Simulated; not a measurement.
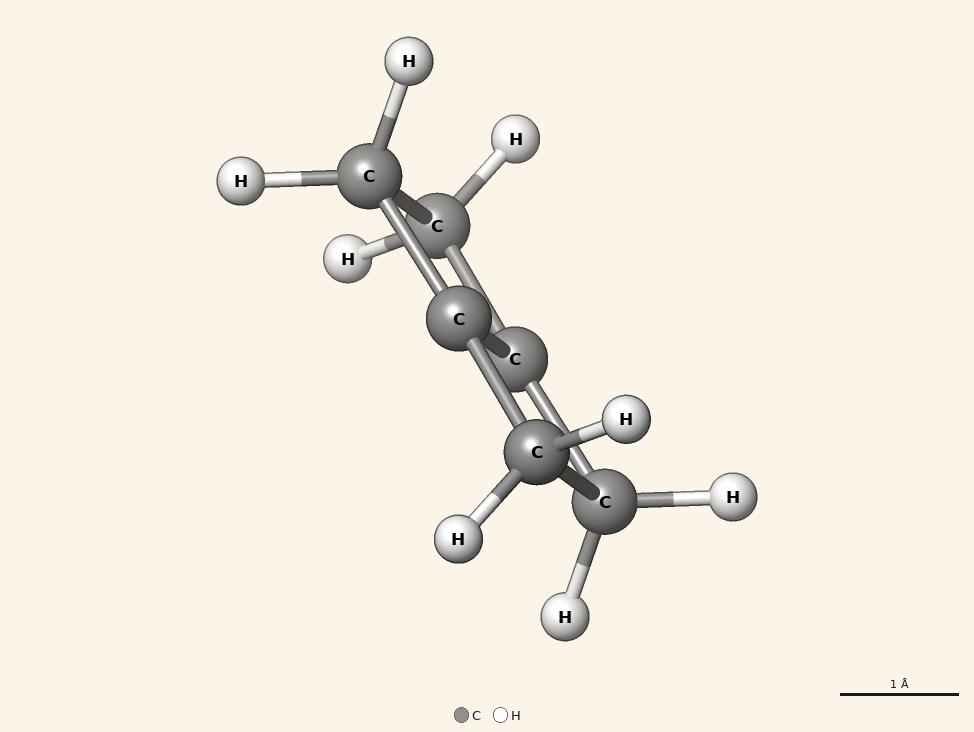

The picture shows the input geometry.

Input file:

```yaml
crystal:
  periodic: [false, false, false]
  atoms:
    - {symbol: C, position_ang: [-0.218878, 1.071993, 1.314501]}
    - {symbol: C, position_ang: [0.805465, -0.130781, 1.503037]}
    - {symbol: C, position_ang: [0.422977, -0.496464, 0.077787]}
    - {symbol: C, position_ang: [-0.422829, 0.496579, -0.077857]}
    - {symbol: C, position_ang: [-0.805460, 0.130783, -1.503040]}
    - {symbol: C, position_ang: [0.218901, -1.071976, -1.314512]}
    - {symbol: H, position_ang: [-1.079539, 1.041252, 1.988212]}
    - {symbol: H, position_ang: [0.235558, 2.064810, 1.372591]}
    - {symbol: H, position_ang: [1.840696, 0.180067, 1.668077]}
    - {symbol: H, position_ang: [0.525541, -0.843473, 2.283606]}
    - {symbol: H, position_ang: [-1.840703, -0.180121, -1.667906]}
    - {symbol: H, position_ang: [-0.525674, 0.843413, -2.283713]}
    - {symbol: H, position_ang: [-0.235559, -2.064789, -1.372487]}
    - {symbol: H, position_ang: [1.079505, -1.041304, -1.988299]}
basis:
  gaussian: {orbitals: "6-31G*"}
hamiltonian: {xc: {name: revPBE}}
md: {timestep: 0.5 fs, n_steps: 30, ensemble: nvt_langevin, temperature: 700, initial_velocities: maxwell_boltzmann, friction: 0.01, seed: 812}
```

Command:

```sh
dft run in.yaml --threads 4 --pin off --events-out ev --progress --plain --max-ram 10444MiB
```

Output (its end):

```
mean field -6346.49730328 eV, -233.2294740852 hartree, gradient 1.9e-5 eV, S^2 0.000000; 1 other end points of the search recorded, 0 dependent functions left out
the calculation of the forces begins
reference -6346.49733333 eV, -233.2294751896 hartree; 22, 22 occupied and 84, 84 virtual orbitals, 1338 factors
md step    30: t =    15.00 fs  T =   413.2 K  F+E_penalty+E_count = -6346.49730328 eV  E_kin = 0.747762 eV  (49 SCF iters)
Total energy: -6346.49733333 eV, -233.2294751896 hartree
Atom 0 at    -0.195505     1.048172     1.359786 Å, force     1.674205    -0.228149    -1.029614 eV/Å
Atom 1 at     0.855396    -0.202285     1.560741 Å, force    -1.401750     0.060086    -1.311790 eV/Å
Atom 2 at     0.506251    -0.493127     0.040281 Å, force    -2.803567     2.322695    -0.423197 eV/Å
Atom 3 at    -0.506024     0.474779    -0.035790 Å, force     2.804698    -2.091258    -0.139655 eV/Å
Atom 4 at    -0.856868     0.223409    -1.544850 Å, force     1.174976    -0.768108     1.188216 eV/Å
Atom 5 at     0.225159    -1.017444    -1.426537 Å, force     0.711744     1.568217     0.799343 eV/Å
Atom 6 at    -0.962240     1.160798     2.061348 Å, force    -1.724022     0.051619     1.553919 eV/Å
Atom 7 at     0.404658     2.002603     1.375896 Å, force    -0.437490    -0.369339    -0.206291 eV/Å
Atom 8 at     1.819349     0.297989     1.710188 Å, force     0.586893    -0.796391     0.496464 eV/Å
Atom 9 at     0.539763    -1.068162     2.244917 Å, force     0.682653     1.289727    -0.398892 eV/Å
Atom 10 at    -1.836822    -0.159627    -1.813200 Å, force    -0.779764    -0.113183     0.152023 eV/Å
Atom 11 at    -0.642239     1.038679    -2.232623 Å, force     0.483502     0.305036    -0.356932 eV/Å
Atom 12 at    -0.318245    -1.930463    -1.316942 Å, force    -0.421964    -1.309271    -0.489787 eV/Å
Atom 13 at     1.084741    -1.095417    -2.140064 Å, force    -0.550114     0.078317     0.166191 eV/Å
Dipole moment:    -0.002944     0.000006    -0.005787 e Å
```

The calculation finished and met its thresholds.

Timing: the run behind this (14 atoms in its input) took 18 s of wall time on 4 threads of Intel Xeon 6975P-C. The host was shared, and the program was a development build.
